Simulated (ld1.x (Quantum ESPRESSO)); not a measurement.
# Yb: generating and testing a PAW potential

Aim: build the potential from the settings below, then test how well it stands in for the atom: other configurations, scattering, ghost states and the plane-wave cutoff that it needs.

Method: ld1.x (Quantum ESPRESSO) 7.5, PBE, scalar-relativistic.

## (1) The design

Typed settings, in words:

```
element                 : ytterbium (Yb, Z = 70)
type                    : PAW
frozen core             : [Kr] 4d10
valence charge          : 24
reference configuration : 4f13 5s2 5p6 5d0 6s0 6p0 (charge +3)
partial waves           : 5s (bound): rcut 1.80, rcutus 2.05 bohr; 6s (bound, empty): rcut 1.80, rcutus 2.05 bohr; 5p (bound): rcut 1.75, rcutus 2.05 bohr; 6p (bound, empty): rcut 1.75, rcutus 2.05 bohr; 5d (bound, empty): rcut 1.60, rcutus 1.80 bohr; 5d channel at -1.55 Ry: rcut 1.60, rcutus 1.80 bohr; 4f (bound): rcut 0.50, rcutus 0.70 bohr; 4f channel at -2.15 Ry: rcut 0.50, rcutus 0.70 bohr
local potential         : all-electron potential smoothed inside 1.50 bohr (lloc = -2)
core correction         : Bessel-smoothed model core inside 0.40 bohr
augmentation charge     : BESSEL, radius 0.45 bohr
```

The nodes and maxima of the atom's own shells, from an earlier all-electron run, set the scale for the radii.

All-electron outer shells of the reference configuration (PBE, scalar-relativistic, ld1.x):

```tsv
shell	level (eV)	outermost node (bohr)	outermost maximum (bohr)
4p	-372.32	0.26	0.48
4d	-211.82	0.24	0.49
5s	-85.77	0.58	1.07
5p	-57.10	0.62	1.21
4f	-36.00	–	0.48
5d	-25.06	0.70	1.67
6s	-24.25	1.41	2.66
6p	-18.02	1.66	3.16
```

## (2) The generation run

Contents of Yb.in:

```
 &input
   title='Yb', zed=70., rel=1, dft='PBE', iswitch=3,
   config='[Xe] 4f13 5d0 6s0 6p0',
   nld=4, rlderiv=2.25, eminld=-8.0, emaxld=5.0, deld=0.04
 /
 &inputp
   pseudotype=3, lpaw=.true., tm=.true., lloc=-2, rcloc=1.50,
   nlcc=.true., new_core_ps=.true., rcore=0.40,
   which_augfun='BESSEL', rmatch_augfun=0.45,
   file_pseudopw='Yb.UPF', file_wfcaegen='ae.wfc', file_wfcncgen='nc.wfc', file_beta='beta', file_chi='chi', file_wfcusgen='us.wfc'
 /
8
5S  1  0   2.00   0.00  1.80  2.05  0.0
6S  2  0   0.00   0.00  1.80  2.05  0.0
5P  2  1   6.00   0.00  1.75  2.05  0.0
6P  3  1   0.00   0.00  1.75  2.05  0.0
5D  3  2   0.00   0.00  1.60  1.80  0.0
5D  3  2   0.00  -1.55  1.60  1.80  0.0
4F  4  3  13.00   0.00  0.50  0.70  0.0
4F  4  3   0.00  -2.15  0.50  0.70  0.0
 &test
   configts(1)='4f13 5s2 5p6 5d0 6s0 6p0'
 /
```

Run with:

```console
$ ld1.x < Yb.in > Yb.out
```

What the program wrote to Yb.out (without the banner and most projector matrices):

```text
     Program LD1 v.7.5
     --------------------------- All-electron run ----------------------------

     Yb
     scalar relativistic calculation

     atomic number is 70.00
     dft =PBE   lsd =0 sic =0 latt =0  beta=0.20 tr2=1.0E-14
     Exchange-correlation= PBE
                           (   1   4   3   4   0   0   0)
     mesh =1269 r(mesh) =  99.63413 a.u. xmin = -7.00 dx = 0.01250
     1 Ry =  13.60569312 eV, c = 137.03599908

     n l     nl                  e(Ry)          e(Ha)          e(eV)
     1 0     1S 1( 2.00)     -4503.9404     -2251.9702    -61279.2304
     2 0     2S 1( 2.00)      -765.1420      -382.5710    -10410.2879
     2 1     2P 1( 6.00)      -674.5713      -337.2856     -9178.0100
     3 0     3S 1( 2.00)      -174.4276       -87.2138     -2373.2087
     3 1     3P 1( 6.00)      -147.1312       -73.5656     -2001.8225
     4 0     4S 1( 2.00)       -36.3303       -18.1651      -494.2986
     4 1     4P 1( 6.00)       -27.3648       -13.6824      -372.3170
     3 2     3D 1(10.00)      -113.9212       -56.9606     -1549.9766
     5 0     5S 1( 2.00)        -6.3040        -3.1520       -85.7699
     5 1     5P 1( 6.00)        -4.1969        -2.0984       -57.1011
     4 2     4D 1(10.00)       -15.5685        -7.7843      -211.8207
     4 3     4F 1(13.00)        -2.6456        -1.3228       -35.9946
     5 2     5D 1( 0.00)        -1.8420        -0.9210       -25.0614
     6 0     6S 1( 0.00)        -1.7821        -0.8910       -24.2465
     6 1     6P 1( 0.00)        -1.3243        -0.6621       -18.0177

     final scf error:  1.3E-15 reached in  30 iterations

     Etot =  -28116.284060 Ry,  -14058.142030 Ha, -382541.532678 eV

     Ekin =   30645.250653 Ry,   15322.625326 Ha,  416949.876062 eV
     Encl =  -69052.856072 Ry,  -34526.428036 Ha, -939511.968983 eV
     Eh   =   10874.793109 Ry,    5437.396555 Ha,  147959.097822 eV
     Exc  =    -583.471750 Ry,    -291.735875 Ha,   -7938.537578 eV

     normalization and overlap integrals

     s(1S/1S) =  1.000000  <r> =   0.0197  <r2> =    0.0005  r(max) =   0.0123
     s(2S/2S) =  1.000000  <r> =   0.0833  <r2> =    0.0082  r(max) =   0.0708
     s(2P/2P) =  1.000000  <r> =   0.0741  <r2> =    0.0067  r(max) =   0.0572
     s(3S/3S) =  1.000000  <r> =   0.2167  <r2> =    0.0537  r(max) =   0.1997
     s(3P/3P) =  1.000000  <r> =   0.2162  <r2> =    0.0542  r(max) =   0.1972
     s(4S/4S) =  1.000000  <r> =   0.4875  <r2> =    0.2684  r(max) =   0.4557
     s(4P/4P) =  1.000000  <r> =   0.5177  <r2> =    0.3050  r(max) =   0.4790
     s(3D/3D) =  1.000000  <r> =   0.1961  <r2> =    0.0451  r(max) =   0.1595
     s(5S/5S) =  1.000000  <r> =   1.1859  <r2> =    1.5811  r(max) =   1.0661
     s(5P/5P) =  1.000000  <r> =   1.3901  <r2> =    2.1888  r(max) =   1.2080
     s(4D/4D) =  1.000000  <r> =   0.5587  <r2> =    0.3623  r(max) =   0.4912
     s(4F/4F) =  1.000000  <r> =   0.7321  <r2> =    0.7014  r(max) =   0.4790
     s(5D/5D) =  1.000000  <r> =   2.0510  <r2> =    4.8623  r(max) =   1.6720
     s(6S/6S) =  1.000000  <r> =   2.8874  <r2> =    9.2801  r(max) =   2.6552
     s(6P/6P) =  1.000000  <r> =   3.4532  <r2> =   13.3107  r(max) =   3.1629

     ------------------------ End of All-electron run ------------------------

     --------------------- Generating PAW atomic setup --------------------

      Generating local potential from pseudized AE potential:
      Matching radius rcloc =   1.5000
      Enforcing V''(0)=0 (lloc=-2)

      Local pseudo, rcloc= 1.494 Estimated cut-off energy=    14.04 Ry

      Computing core charge for nlcc:

       r > 0.40 : true rho core
      Core charge pseudized with two Bessel functions
      Integrated core pseudo-charge :  22.19
      Wfc-us  5S rcutus= 2.068  Estimated cut-off energy=    13.21 Ry
      Wfc-us  6S rcutus= 2.068  Estimated cut-off energy=    27.09 Ry
      Wfc-us  5P rcutus= 2.068  Estimated cut-off energy=    19.80 Ry
      Wfc-us  6P rcutus= 2.068  Estimated cut-off energy=    36.54 Ry
      Wfc-us  5D rcutus= 1.780  Estimated cut-off energy=    35.27 Ry
      Wfc-us  5D rcutus= 1.780  Estimated cut-off energy=    35.83 Ry
      Wfc-us  4F rcutus= 0.706  Estimated cut-off energy=   312.27 Ry
      Wfc-us  4F rcutus= 0.706  Estimated cut-off energy=   314.13 Ry

     Required augmentation: BESSEL   radius:    0.450000
     Suggested rho cutoff for augmentation: 763.43 Ry

     Estimated PAW energy =-1007.707138 Ryd

     The PAW screened D coefficients
     5.17624     5.11867     0.00000     0.00000     0.00000     0.00000
     0.00000     0.00000
     5.11867     3.58454     0.00000     0.00000     0.00000     0.00000
     0.00000     0.00000
     0.00000     0.00000     0.76409     1.35932     0.00000     0.00000
     0.00000     0.00000
     0.00000     0.00000     1.35932     0.79800     0.00000     0.00000
     0.00000     0.00000
     0.00000     0.00000     0.00000     0.00000     0.27182     0.21192
     0.00000     0.00000
     0.00000     0.00000     0.00000     0.00000     0.21192     0.16544
     0.00000     0.00000
     0.00000     0.00000     0.00000     0.00000     0.00000     0.00000
   -23.18546   -15.05780
     0.00000     0.00000     0.00000     0.00000     0.00000     0.00000
   -15.05780    -9.78753

     The PAW descreened D coefficients (US)
    -3.49822    -6.19159     0.00000     0.00000     0.00000     0.00000
     0.00000     0.00000
    -6.19159    -6.08630     0.00000     0.00000     0.00000     0.00000
     0.00000     0.00000
     0.00000     0.00000    -0.00111    -4.00641     0.00000     0.00000
     0.00000     0.00000
     0.00000     0.00000    -4.00641    -4.45403     0.00000     0.00000
     0.00000     0.00000
     0.00000     0.00000     0.00000     0.00000    -1.01665    -0.79176
     0.00000     0.00000
     0.00000     0.00000     0.00000     0.00000    -0.79176    -0.61627
     0.00000     0.00000
     0.00000     0.00000     0.00000     0.00000     0.00000     0.00000
   -20.93298   -13.55216
     0.00000     0.00000     0.00000     0.00000     0.00000     0.00000
   -13.55216    -8.78115

     ------------------- End of pseudopotential generation -------------------

     [... the all-electron block is printed once more ...]


     Computing logarithmic derivative in   2.24291
     Computing logarithmic derivative in   2.24291
     Computing the partial wave expansion
     R is outside the sphere for l=    0 j= 0.00
     R is outside the sphere for l=    0 j= 0.00
     R is outside the sphere for l=    1 j= 0.00
     R is outside the sphere for l=    1 j= 0.00
     R is outside the sphere for l=    2 j= 0.00
     R is outside the sphere for l=    2 j= 0.00
     R is outside the sphere for l=    3 j= 0.00
     R is outside the sphere for l=    3 j= 0.00

     ---------------------- Testing the pseudopotential ----------------------

     Yb
     scalar relativistic calculation

     atomic number is 70.00   valence charge is 24.00
     dft = SLA  PW   PBX  PBC   lsd =0 sic =0 latt =0  beta=0.20 tr2=1.0E-14
     mesh =1269 r(mesh) =  99.63413 xmin = -7.00 dx = 0.01250

     n l     nl             e AE (Ry)        e PS (Ry)    De AE-PS (Ry)
     4 3     4F   1(13.00)       -2.64555       -2.64558        0.00003
     1 0     5S   1( 2.00)       -6.30397       -6.30398        0.00000
     2 1     5P   1( 6.00)       -4.19685       -4.19686        0.00001
     3 2     5D   1( 0.00)       -1.84198       -1.84198        0.00000
     2 0     6S   1( 0.00)       -1.78208       -1.78207       -0.00001
     3 1     6P   1( 0.00)       -1.32428       -1.32427       -0.00001

     eps = 9.9E-15  iter = 20

     Etot =  -28116.284060 Ry,  -14058.142030 Ha, -382541.532678 eV
     Etotps = -1007.707156 Ry,    -503.853578 Ha,  -13710.554327 eV

     Ekin =     884.866925 Ry,     442.433463 Ha,   12039.227837 eV
     Encl =   -1736.003548 Ry,    -868.001774 Ha,  -23619.531538 eV
     Ehrt =     426.901145 Ry,     213.450572 Ha,    5808.285967 eV
     Ecxc =    -583.471678 Ry,    -291.735839 Ha,   -7938.536593 eV
     (Ecc =     -83.059892 Ry,     -41.529946 Ha,   -1130.087396 eV)

     ---------------------- End of pseudopotential test ----------------------
```

Wall time 1.4 s (1 thread of Neoverse-V2, shared host). This counts the later configuration tests of the new file too.

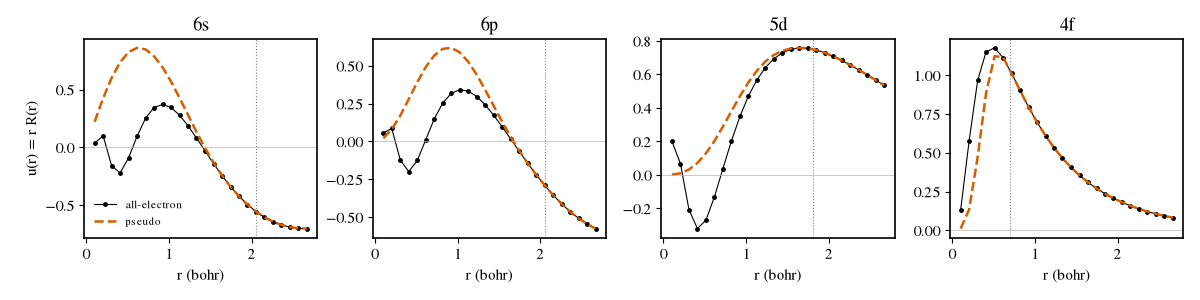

All-electron and pseudo partial waves (6s, 6p, 5d, 4f), with the matching radii dotted. The curves join 26 sampled radii, too few to resolve the innermost nodes.

## (3) Configuration tests

Contents of Yb.test.in:

```
 &input
   title='Yb', zed=70., rel=1, dft='PBE', iswitch=2,
   config='[Xe] 4f13 5d0 6s0 6p0'
 /
 &test
   file_pseudo='Yb.UPF', nconf=8,
   configts(1)='4f13 5s2 5p6 5d0 6s0 6p0',
   configts(2)='4f14 5s2 5p6 5d0 6s2 6p0',
   configts(3)='4f14 5s2 5p6 5d0 6s1 6p0',
   configts(4)='4f14 5s2 5p6 5d0 6s0 6p0',
   configts(5)='4f14 5s2 5p6 5d0 6s0 6p2',
   configts(6)='4f14 5s2 5p5 5d0 6s2 6p0',
   configts(7)='4f13 5s2 5p6 5d1 6s1 6p0',
   configts(8)='4f13 5s2 5p6 5d0 6s2 6p0'
 /
```

Run with:

```console
$ ld1.x < Yb.test.in > Yb.test.out
```

Yb.test.out, the pseudopotential blocks:

```text
     ---------------------- Testing the pseudopotential ----------------------

     Yb
     scalar relativistic calculation

     atomic number is 70.00   valence charge is 24.00
     dft =SLA  PW   PBX  PBC   lsd =0 sic =0 latt =0  beta=0.20 tr2=1.0E-14
     mesh =1269 r(mesh) =  99.63413 xmin = -7.00 dx = 0.01250

     n l     nl             e AE (Ry)        e PS (Ry)    De AE-PS (Ry)
     4 3     4F   1(13.00)       -2.64555       -2.64558        0.00003
     1 0     5S   1( 2.00)       -6.30397       -6.30398        0.00000
     2 1     5P   1( 6.00)       -4.19685       -4.19686        0.00001
     3 2     5D   1( 0.00)       -1.84198       -1.84198        0.00000
     2 0     6S   1( 0.00)       -1.78208       -1.78207       -0.00001
     3 1     6P   1( 0.00)       -1.32428       -1.32427       -0.00001

     eps = 4.1E-15  iter = 24

     Etot =  -28116.284060 Ry,  -14058.142030 Ha, -382541.532677 eV
     Etotps = -1007.707154 Ry,    -503.853577 Ha,  -13710.554296 eV

     Ekin =     884.866923 Ry,     442.433461 Ha,   12039.227808 eV
     Encl =   -1736.003543 Ry,    -868.001771 Ha,  -23619.531464 eV
     Ehrt =     426.901143 Ry,     213.450572 Ha,    5808.285950 eV
     Ecxc =    -583.471678 Ry,    -291.735839 Ha,   -7938.536590 eV
     (Ecc =     -83.059892 Ry,     -41.529946 Ha,   -1130.087396 eV)

     ---------------------- End of pseudopotential test ----------------------
```

7 tests gave no usable energy difference (4f14 5s2 5p6 5d0 6s2 6p0; 4f14 5s2 5p6 5d0 6s1 6p0; 4f14 5s2 5p6 5d0 6s0 6p0; 4f14 5s2 5p6 5d0 6s0 6p2; others); the test run stopped with "negative rho".

## (4) Logarithmic derivatives

Taken from the files of the generation run. The phase is arctan(r·u′/u) with u = r·R, unwrapped, with energies in Ry. A pole is an energy at which the radial function vanishes at the test radius. The pseudo phase is shifted by a multiple of π to meet the all-electron one at the reference energy. Levels narrower than the energy grid can be missing from the poles. The last column is the largest difference on the grid between −1 and +1 Ry.

| channel | radius (bohr) | reference (Ry) | poles AE | poles PS | window around the reference with phases within 0.05 rad (Ry) | largest difference near zero (rad) |
| --- | --- | --- | --- | --- | --- | --- |
| s | 2.24 | -1.78 | -6.08, 4.06 | -6.08, 2.98 | below 2.8 | 0.022 |
| p | 2.24 | -1.32 | -3.67 | -3.67 | the whole range | 0.033 |
| d | 2.24 | -1.84 | -0.24 | -0.24 | below 3.5 | 0.001 |
| f | 2.24 | -2.65 | -2.59, 4.02 | -2.59, 4.03 | the whole range | 0.003 |

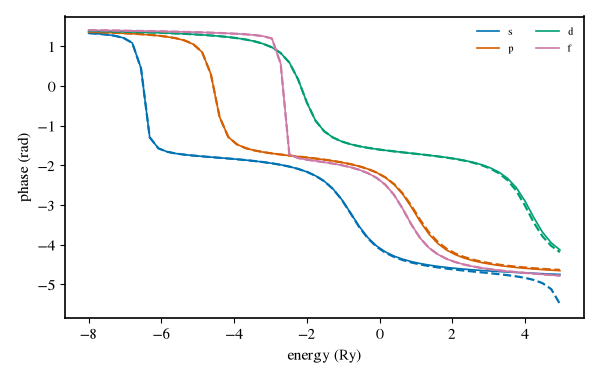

Phases by channel: all-electron solid, pseudo dashed.

## (5) Cutoff and ghost test in a Bessel basis

This step uses the generator's waves and projectors in a separate script. Basis: spherical Bessel functions vanishing at 20 bohr, q² up to the cutoff; potential fixed at the reference.

All-electron valence levels (Ry): 5s -6.3040, 6s -1.7821, 5p -4.1969, 6p -1.3243, 5d -1.8420, 4f -2.6456. The lowest levels of each channel (Ry) by cutoff; the last column sums, over occupied levels, occupation times the distance from the level at 400 Ry. A positive value at high cutoff is not a bound level.

```csv
cutoff (Ry),s #1,s #2,p #1,p #2,d #1,f #1,Σ f·Δε (mRy)
8,-6.2680,-1.6990,-4.0433,-1.2272,-1.6061,-0.6688,26673.0
15,-6.3034,-1.7606,-4.1916,-1.2887,-1.7773,-0.6850,25502.2
25,-6.3039,-1.7817,-4.1965,-1.3200,-1.8371,-0.6953,25337.6
40,-6.3040,-1.7820,-4.1968,-1.3240,-1.8419,-0.7046,25214.3
55,-6.3040,-1.7821,-4.1969,-1.3243,-1.8420,-0.7131,25103.1
90,-6.3040,-1.7821,-4.1969,-1.3243,-1.8420,-0.7467,24666.5
120,-6.3040,-1.7821,-4.1969,-1.3243,-1.8420,-0.9707,21754.1
180,-6.3040,-1.7821,-4.1969,-1.3243,-1.8420,-2.2485,5142.9
260,-6.3040,-1.7821,-4.1969,-1.3243,-1.8420,-2.6369,94.5
400,-6.3040,-1.7821,-4.1969,-1.3243,-1.8420,-2.6441,0.0
```

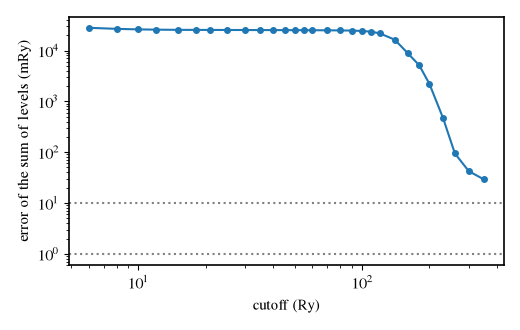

Occupation-weighted error of the valence levels against the cutoff; the dotted lines mark 10 and 1 mRy.

The sum stays within 10 mRy only somewhere over 300 Ry and within 1 mRy only somewhere over 300 Ry. The sum leaves out empty levels, which can need more. Ghost test: no level below the all-electron spectrum of its channel (s, p, d, f tested).

## (6) Summary of results

| quantity | value |
| --- | --- |
| cutoffs for 10 and 1 mRy, occupied levels | over 300 Ry and over 300 Ry |
| bound ghosts | none found |
| configuration tests | no usable energy difference |
| largest phase difference near zero energy, channels read | 0.033 rad |
| lowest eigenvalue of the overlap (Bessel basis) | 0.063 (p) |

**Reading.** The test run broke off, so later configurations gave nothing; no test gave an energy difference. It counts as very hard, with over 300 Ry needed at the looser tolerance. The slowest occupied level is 4f: taken alone it needs over 300 Ry to come within 1 mRy, against 21 Ry for 5p. No bound ghost shows below the valence levels. Of the channels read, p scatters worst near zero energy, by up to 0.03 rad. All of this concerns the isolated atom, not yet a solid.
